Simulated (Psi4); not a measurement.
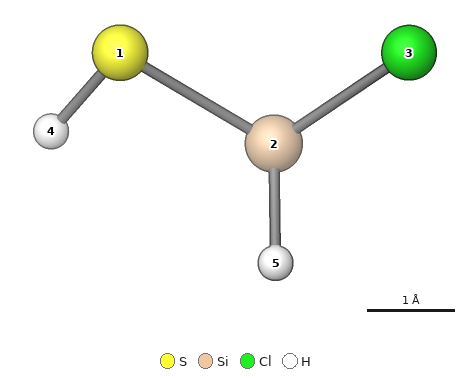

The structure (ball-and-stick view, seen at a tilt; atoms are numbered from 1 in the order of the input).

Energy and gradient calculation of SiH2SCl

System: SiH2SCl, multiplicity 4, SMILES S[SiH]Cl.
Method: B3LYP/6-31G*, UKS (Psi4 1.11).

The geometry is that of the parent species in another charge or spin state. The geometry comes from this level: PBE0-D4/def2-TZVP.

## Input file (clh2ssi.json)
```
{
 "schema_name": "qcschema_input",
 "schema_version": 1,
 "molecule": {
  "schema_name": "qcschema_molecule",
  "schema_version": 2,
  "symbols": ["S", "Si", "Cl", "H", "H"],
  "geometry": [-2.81474706, 0.27344337, -0.20862576, 1.1971415, 0.16232747, -0.56011482, 2.50218636, 3.45215168, 1.0308456, -3.08592276, -2.03523504, -1.23947137, 2.2956393, -1.99158236, 0.89913169],
  "molecular_charge": 0,
  "molecular_multiplicity": 4,
  "fix_symmetry": "c1",
  "fix_com": true,
  "fix_orientation": true
 },
 "driver": "gradient",
 "model": {
  "method": "b3lyp",
  "basis": "6-31G*"
 },
 "keywords": {
  "reference": "uks",
  "puream": false,
  "e_convergence": 1e-09,
  "d_convergence": 1e-08,
  "scf_type": "pk",
  "dft_radial_points": 99,
  "dft_spherical_points": 590,
  "maxiter": 200,
  "scf_properties": ["LOWDIN_CHARGES", "DIPOLE", "WIBERG_LOWDIN_INDICES"]
 }
}
```

Run on 1 thread of Intel Xeon @ 2.60GHz (Ice Lake), 24 GiB of memory available, shared host.

Command:
```bash
psi4 --qcschema clh2ssi.json -n 1 --memory 1600MB
```

## Log
```
Psi4 1.11 release

gradient() will perform analytic gradient computation.

   => Loading Basis Set <=

    Name: 6-31G*
    Role: ORBITAL
    Keyword: BASIS

         ---------------------------------------------------------
                                   SCF
                              UKS Reference
                        1 Threads,   1525 MiB Core
         ---------------------------------------------------------

  ==> Geometry <==

    Molecular point group: c1
    Full point group: C1

    Geometry (in Bohr), charge = 0, multiplicity = 4:

       Center              X                  Y                   Z               Mass
    ------------   -----------------  -----------------  -----------------  -----------------
         S           -2.814747060000     0.273443370000    -0.208625760000    31.972071174400
         SI           1.197141500000     0.162327470000    -0.560114820000    27.976926534650
         CL           2.502186360000     3.452151680000     1.030845600000    34.968852682000
         H           -3.085922760000    -2.035235040000    -1.239471370000     1.007825032230
         H            2.295639300000    -1.991582360000     0.899131690000     1.007825032230

  Running in c1 symmetry.

  Rotational constants: A =      0.28979  B =      0.07422  C =      0.06074 [cm^-1]
  Rotational constants: A =   8687.80531  B =   2224.91630  C =   1821.00080 [MHz]
  Nuclear repulsion =  182.303621518564881

  Charge       = 0
  Multiplicity = 4
  Electrons    = 49
  Nalpha       = 26
  Nbeta        = 23

  ==> Algorithm <==

  SCF Algorithm Type is PK.
  DIIS enabled.
  MOM disabled.
  Fractional occupation disabled.
  Guess Type is SAD.
  Energy threshold   = 1.00e-09
  Density threshold  = 1.00e-08
  Integral threshold = 1.00e-12

  ==> Primary Basis <==

  Basis Set: 6-31G*
    Blend: 6-31G*
    Number of shells: 28
    Number of basis functions: 61
    Number of Cartesian functions: 61
    Spherical Harmonics?: false
    Max angular momentum: 2

  ==> DFT Potential <==

   => LibXC <=

    Version 7.1.2

   => Composite Functional: B3LYP <=

    B3LYP Hyb-GGA Exchange-Correlation Functional

    Deriv               =              1
    GGA                 =           TRUE
    Meta                =          FALSE

    Exchange Hybrid     =           TRUE
    MP2 Hybrid          =          FALSE

   => Exchange Functionals <=

    0.0800   Slater exchange
    0.7200         Becke 88

   => Exact (HF) Exchange <=

    0.2000               HF

   => Correlation Functionals <=

    0.1900   Vosko, Wilk & Nusair (VWN5_RPA)
    0.8100   Lee, Yang & Parr

   => LibXC Density Thresholds  <==

    XC_HYB_GGA_XC_B3LYP:  1.00E-15

   => Molecular Quadrature <=

    Radial Scheme          =       TREUTLER
    Pruning Scheme         =           NONE
    Nuclear Scheme         =       TREUTLER

    Blocking Scheme        =         OCTREE
    BS radius alpha        =              1
    Pruning alpha          =              1
    Radial Points          =             99
    Spherical Points       =            590
    Total Points           =         275888
    Total Blocks           =           2050
    Max Points             =            255
    Max Functions          =             59
    Weights Tolerance      =       1.00E-15

  ==> Integral Setup <==

  Using in-core PK algorithm.
   Calculation information:
      Number of atoms:                   5
      Number of AO shells:              28
      Number of primitives:             89
      Number of atomic orbitals:        61
      Number of basis functions:        61

      Integral cutoff                 1.00e-12
      Number of threads:                 1

  Performing in-core PK
  Using 3577772 doubles for integral storage.
  We computed 73843 shell quartets total.
  Whereas there are 82621 unique shell quartets.

  ==> DiskJK: Disk-Based J/K Matrices <==

    J tasked:                  Yes
    K tasked:                  Yes
    wK tasked:                  No
    Memory [MiB]:              755
    Schwarz Cutoff:          1E-12

  Cached 100.0% of DFT collocation blocks in 0.379 [GiB].

  Minimum eigenvalue in the overlap matrix is 9.0387924218E-03.
  Reciprocal condition number of the overlap matrix is 1.6904816705E-03.
    Using symmetric orthogonalization.

  ==> Pre-Iterations <==

  SCF Guess: Superposition of Atomic Densities via on-the-fly atomic UHF (no occupation information).

   -------------------------
    Irrep   Nso     Nmo
   -------------------------
     A         61      61
   -------------------------
    Total      61      61
   -------------------------

  ==> Iterations <==

                        Total Energy        Delta E     RMS |[F,P]|

   @UKS iter SAD: -1148.94588661236958   -1.14895e+03   0.00000e+00
   @UKS iter   1: -1148.77786248272309    1.68024e-01   5.31031e-03 DIIS/ADIIS
   @UKS iter   2: -1148.23859755899161    5.39265e-01   1.25237e-02 DIIS/ADIIS
   @UKS iter   3: -1148.82508195879109   -5.86484e-01   3.39038e-03 DIIS/ADIIS
   @UKS iter   4: -1148.86844925696164   -4.33673e-02   5.60564e-04 DIIS/ADIIS
   @UKS iter   5: -1148.87145264053675   -3.00338e-03   7.71720e-04 DIIS/ADIIS
   @UKS iter   6: -1148.87337834000914   -1.92570e-03   5.42876e-04 DIIS/ADIIS
   @UKS iter   7: -1148.87524538054004   -1.86704e-03   4.40152e-04 DIIS/ADIIS
   @UKS iter   8: -1148.87721337029484   -1.96799e-03   1.85615e-04 DIIS/ADIIS
   @UKS iter   9: -1148.87792738725625   -7.14017e-04   1.32644e-04 DIIS/ADIIS
   @UKS iter  10: -1148.87831765137526   -3.90264e-04   6.77117e-05 DIIS
   @UKS iter  11: -1148.87845497071203   -1.37319e-04   1.97754e-05 DIIS
   @UKS iter  12: -1148.87846998695750   -1.50162e-05   6.87884e-06 DIIS
   @UKS iter  13: -1148.87847213718260   -2.15023e-06   4.93635e-06 DIIS
   @UKS iter  14: -1148.87847233801699   -2.00834e-07   1.45402e-06 DIIS
   @UKS iter  15: -1148.87847240065685   -6.26399e-08   1.62664e-06 DIIS
   @UKS iter  16: -1148.87847241537384   -1.47170e-08   2.38132e-07 DIIS
   @UKS iter  17: -1148.87847241643090   -1.05706e-09   1.04418e-07 DIIS
   @UKS iter  18: -1148.87847241681948   -3.88582e-10   8.84481e-08 DIIS
   @UKS iter  19: -1148.87847241687905   -5.95719e-11   1.66967e-08 DIIS
   @UKS iter  20: -1148.87847241688360   -4.54747e-12   5.44824e-09 DIIS
  Energy and wave function converged.

  ==> Post-Iterations <==

   Electrons on quadrature grid:
      Nalpha   =   26.0000004579 ; deviation = 4.579e-07
      Nbeta    =   23.0000004930 ; deviation = 4.930e-07
      Ntotal   =   49.0000009510 ; deviation = 9.510e-07

   @Spin Contamination Metric:   5.160553608E-03
   @S^2 Expected:                3.750000000E+00
   @S^2 Observed:                3.755160554E+00
   @S   Expected:                1.500000000E+00
   @S   Observed:                1.500000000E+00

    Orbital Energies [Eh]
    ---------------------

    Alpha Occupied:

       1A   -101.552491     2A    -88.960348     3A    -66.174467
       4A     -9.471286     5A     -8.021415     6A     -7.232544
       7A     -7.227594     8A     -7.225873     9A     -5.991940
      10A     -5.979643    11A     -5.978623    12A     -5.326848
      13A     -3.687305    14A     -3.684997    15A     -3.683096
      16A     -0.847227    17A     -0.811999    18A     -0.544369
      19A     -0.469189    20A     -0.412320    21A     -0.399936
      22A     -0.377303    23A     -0.352346    24A     -0.333770
      25A     -0.232856    26A     -0.069318

    Alpha Virtual:

      27A     -0.015365    28A     -0.006399    29A      0.066092
      30A      0.161446    31A      0.194533    32A      0.209978
      33A      0.220097    34A      0.279804    35A      0.317460
      36A      0.330080    37A      0.376289    38A      0.436790
      39A      0.439924    40A      0.465573    41A      0.500245
      42A      0.511777    43A      0.529533    44A      0.620633
      45A      0.640441    46A      0.669213    47A      0.682424
      48A      0.689024    49A      0.775613    50A      0.778291
      51A      0.853086    52A      0.861464    53A      0.926515
      54A      0.953295    55A      0.986246    56A      1.086070
      57A      1.154283    58A      1.272792    59A      2.861965
      60A      3.809490    61A      4.244286

    Beta Occupied:

       1A   -101.551431     2A    -88.953203     3A    -66.169898
       4A     -9.470253     5A     -8.014321     6A     -7.231114
       7A     -7.225415     8A     -7.225098     9A     -5.974734
      10A     -5.972903    11A     -5.970674    12A     -5.321082
      13A     -3.680832    14A     -3.678691    15A     -3.676245
      16A     -0.838261    17A     -0.761286    18A     -0.514593
      19A     -0.429836    20A     -0.393063    21A     -0.368187
      22A     -0.343770    23A     -0.325786

    Beta Virtual:

      24A     -0.234039    25A     -0.112039    26A      0.009726
      27A      0.017464    28A      0.033317    29A      0.094382
      30A      0.175292    31A      0.208409    32A      0.232389
      33A      0.246032    34A      0.300627    35A      0.334451
      36A      0.367177    37A      0.385760    38A      0.458644
      39A      0.470334    40A      0.481437    41A      0.522577
      42A      0.531549    43A      0.554877    44A      0.653198
      45A      0.670982    46A      0.702959    47A      0.729994
      48A      0.738346    49A      0.798300    50A      0.835930
      51A      0.860526    52A      0.869389    53A      0.939805
      54A      0.966341    55A      1.024720    56A      1.130685
      57A      1.185017    58A      1.284012    59A      2.879397
      60A      3.834902    61A      4.247266

    Final Occupation by Irrep:
              A
    DOCC [    23 ]
    SOCC [     3 ]
    NA   [    26 ]
    NB   [    23 ]

  @UKS Final Energy: -1148.87847241688360

   => Energetics <=

    Nuclear Repulsion Energy =            182.3036215185648814
    One-Electron Energy =               -1949.8860241603574650
    Two-Electron Energy =                 679.6348545027411774
    DFT Exchange-Correlation Energy =     -60.9309242778323181
    Empirical Dispersion Energy =           0.0000000000000000
    VV10 Nonlocal Energy =                  0.0000000000000000
    Total Energy =                      -1148.8784724168835965

  UHF NO Occupations:
  HONO-2 :   24  A 1.0000000
  HONO-1 :   25  A 1.0000000
  HONO-0 :   26  A 1.0000000
  LUNO+0 :   27  A 0.0011071
  LUNO+1 :   28  A 0.0006816
  LUNO+2 :   29  A 0.0003157
  LUNO+3 :   30  A 0.0002907

Computation Completed

Properties will be evaluated at   0.000000,   0.000000,   0.000000 [a0]

Properties computed using the SCF density matrix

 Multipole Moments:

 ------------------------------------------------------------------------------------
     Multipole            Electronic (a.u.)      Nuclear  (a.u.)        Total (a.u.)
 ------------------------------------------------------------------------------------

 L = 1.  Multiply by 2.5417464519 to convert [e a0] to [Debye]
 Dipole X            :        -13.8611258           13.4709127           -0.3902131
 Dipole Y            :        -61.7744284           61.3074397           -0.4669887
 Dipole Z            :         -6.2047056            6.0044159           -0.2002897
 Magnitude           :                                                    0.6406720

 ------------------------------------------------------------------------------------
  Lowdin Charges: (a.u.)
   Center  Symbol    Alpha    Beta     Spin     Total
       1     S     8.62983  7.23811  1.39172  0.13206
       2    SI     7.50737  6.41821  1.08915  0.07442
       3    CL     8.63370  8.50474  0.12896 -0.13844
       4     H     0.69155  0.37861  0.31293 -0.07016
       5     H     0.53756  0.46033  0.07723  0.00212

  Total alpha = 26.00000, Total beta = 23.00000, Total charge =  0.00000

  Wiberg Bond Indices using Orthogonal Lowdin Orbitals:

  Total Bond Index:
  Irrep: 1 Size: 5 x 5

                 1                   2                   3                   4                   5

    1     0.00000000000000     1.10576374779118     0.10043759078714     0.73426380017113     0.05154106401079
    2     1.10576374779118     0.00000000000000     1.27276517683899     0.16952562953986     0.91041062806723
    3     0.10043759078714     1.27276517683899     0.00000000000000     0.01513481794879     0.03905749408502
    4     0.73426380017113     0.16952562953986     0.01513481794879     0.00000000000000     0.00334485362657
    5     0.05154106401079     0.91041062806723     0.03905749408502     0.00334485362657     0.00000000000000

  Alpha Contribution:
  Irrep: 1 Size: 5 x 5

                 1                   2                   3                   4                   5

    1     0.00000000000000     0.56040803241319     0.04235082700145     0.27690735781554     0.01881491182576
    2     0.56040803241319     0.00000000000000     0.56805150073484     0.15571215715711     0.46273270184319
    3     0.04235082700145     0.56805150073484     0.00000000000000     0.00972812620103     0.01947780979528
    4     0.27690735781554     0.15571215715711     0.00972812620103     0.00000000000000     0.00295716697162
    5     0.01881491182576     0.46273270184319     0.01947780979528     0.00295716697162     0.00000000000000

  Beta Contribution:
  Irrep: 1 Size: 5 x 5

                 1                   2                   3                   4                   5

    1     0.00000000000000     0.54535571537799     0.05808676378569     0.45735644235559     0.03272615218503
    2     0.54535571537799     0.00000000000000     0.70471367610415     0.01381347238275     0.44767792622404
    3     0.05808676378569     0.70471367610415     0.00000000000000     0.00540669174776     0.01957968428974
    4     0.45735644235559     0.01381347238275     0.00540669174776     0.00000000000000     0.00038768665495
    5     0.03272615218503     0.44767792622404     0.01957968428974     0.00038768665495     0.00000000000000

  Atomic Valences:

 #  #
 Irrep: 1
      1:    1.992006202760235
      2:    3.458465182237259
      3:    1.427395079659936
      4:    0.922269101286346
      5:    1.004354039789607

	total time  =         17 seconds =       0.28 minutes

         ------------------------------------------------------------
                                   SCF GRAD
         ------------------------------------------------------------

  ==> Geometry <==

    Molecular point group: c1
    Full point group: C1

    Geometry (in Bohr), charge = 0, multiplicity = 4:

       Center              X                  Y                   Z               Mass
    ------------   -----------------  -----------------  -----------------  -----------------
         S           -2.814747060000     0.273443370000    -0.208625760000    31.972071174400
         SI           1.197141500000     0.162327470000    -0.560114820000    27.976926534650
         CL           2.502186360000     3.452151680000     1.030845600000    34.968852682000
         H           -3.085922760000    -2.035235040000    -1.239471370000     1.007825032230
         H            2.295639300000    -1.991582360000     0.899131690000     1.007825032230

  Nuclear repulsion =  182.303621518564881

  ==> Basis Set <==

  Basis Set: 6-31G*
    Blend: 6-31G*
    Number of shells: 28
    Number of basis functions: 61
    Number of Cartesian functions: 61
    Spherical Harmonics?: false
    Max angular momentum: 2

  ==> DirectJKGrad: Integral-Direct SCF Gradients <==

    Gradient:                    1
    J tasked:                  Yes
    K tasked:                  Yes
    wK tasked:                  No
    Integrals threads:           1
    Schwarz Cutoff:          1E-12

  ==> DFT Potential <==

   => LibXC <=

    Version 7.1.2

   => Composite Functional: B3LYP <=

    B3LYP Hyb-GGA Exchange-Correlation Functional

    Deriv               =              1
    GGA                 =           TRUE
    Meta                =          FALSE

    Exchange Hybrid     =           TRUE
    MP2 Hybrid          =          FALSE

   => Exchange Functionals <=

    0.0800   Slater exchange
    0.7200         Becke 88

   => Exact (HF) Exchange <=

    0.2000               HF

   => Correlation Functionals <=

    0.1900   Vosko, Wilk & Nusair (VWN5_RPA)
    0.8100   Lee, Yang & Parr

   => LibXC Density Thresholds  <==

    XC_HYB_GGA_XC_B3LYP:  1.00E-15

   => Molecular Quadrature <=

    Radial Scheme          =       TREUTLER
    Pruning Scheme         =           NONE
    Nuclear Scheme         =       TREUTLER

    Blocking Scheme        =         OCTREE
    BS radius alpha        =              1
    Pruning alpha          =              1
    Radial Points          =             99
    Spherical Points       =            590
    Total Points           =         275888
    Total Blocks           =           2050
    Max Points             =            255
    Max Functions          =             59
    Weights Tolerance      =       1.00E-15

  -Total Gradient:
     Atom            X                  Y                   Z
    ------   -----------------  -----------------  -----------------
       1        0.062316241336    -0.077608999937    -0.038768021303
       2       -0.067241536758     0.017661464438     0.016781539537
       3        0.002967862726    -0.008094543748    -0.005929728464
       4        0.004497370588     0.067500297508     0.029470467757
       5       -0.002540774346     0.000540542289    -0.001553500804

	total time  =          3 seconds =       0.05 minutes

    Psi4 run time: 0:00:20.24
```

## File result.json
```
{
 "driver": "gradient",
 "model": {
  "method": "b3lyp",
  "basis": "6-31G*"
 },
 "success": true,
 "return_result": [0.06231624133556102, -0.07760899993722518, -0.03876802130297139, -0.06724153675817786, 0.017661464438270227, 0.01678153953748529, 0.0029678627257854404, -0.008094543747575206, -0.005929728464291642, 0.004497370588073944, 0.06750029750792548, 0.02947046775653443, -0.0025407743456957246, 0.0005405422888797862, -0.0015535008035908113],
 "properties": {
  "calcinfo_nbasis": 61,
  "calcinfo_nmo": 61,
  "calcinfo_nalpha": 26,
  "calcinfo_nbeta": 23,
  "calcinfo_natom": 5,
  "nuclear_repulsion_energy": 182.30362151856488,
  "return_energy": -1148.8784724168836,
  "return_gradient": [0.06231624133556102, -0.07760899993722518, -0.03876802130297139, -0.06724153675817786, 0.017661464438270227, 0.01678153953748529, 0.0029678627257854404, -0.008094543747575206, -0.005929728464291642, 0.004497370588073944, 0.06750029750792548, 0.02947046775653443, -0.0025407743456957246, 0.0005405422888797862, -0.0015535008035908113],
  "scf_one_electron_energy": -1949.8860241603575,
  "scf_two_electron_energy": 679.6348545027412,
  "scf_xc_energy": -60.93092427783232,
  "scf_dipole_moment": [-0.39021307709952247, -0.4669887178480252, -0.20028967976764722],
  "scf_total_energy": -1148.8784724168836,
  "scf_total_gradient": [0.06231624133556102, -0.07760899993722518, -0.03876802130297139, -0.06724153675817786, 0.017661464438270227, 0.01678153953748529, 0.0029678627257854404, -0.008094543747575206, -0.005929728464291642, 0.004497370588073944, 0.06750029750792548, 0.02947046775653443, -0.0025407743456957246, 0.0005405422888797862, -0.0015535008035908113],
  "scf_iterations": 20
 }
}
```

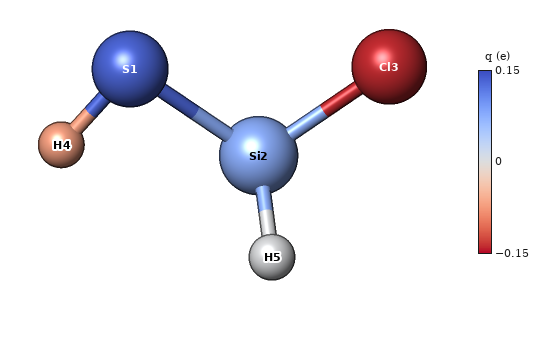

Löwdin charges, as the colour of each atom (ball-and-stick view, seen at a tilt; atoms are numbered from 1 in the order of the input). By element: S +0.13, Si +0.07, Cl −0.14 and H −0.07 to 0.00 e.

## Summary

```json
{"quantity": "outcome", "value": "converged"}
{"quantity": "total energy", "value": "−1148.878472 hartree"}
{"quantity": "basis functions", "value": "61"}
{"quantity": "largest force", "value": "5.493 eV/Å"}
{"quantity": "⟨S²⟩", "value": "3.755"}
{"quantity": "dipole moment", "value": "1.63 D"}
{"quantity": "wall time", "value": "21 s"}
{"quantity": "peak memory", "value": "0.64 GiB"}
```
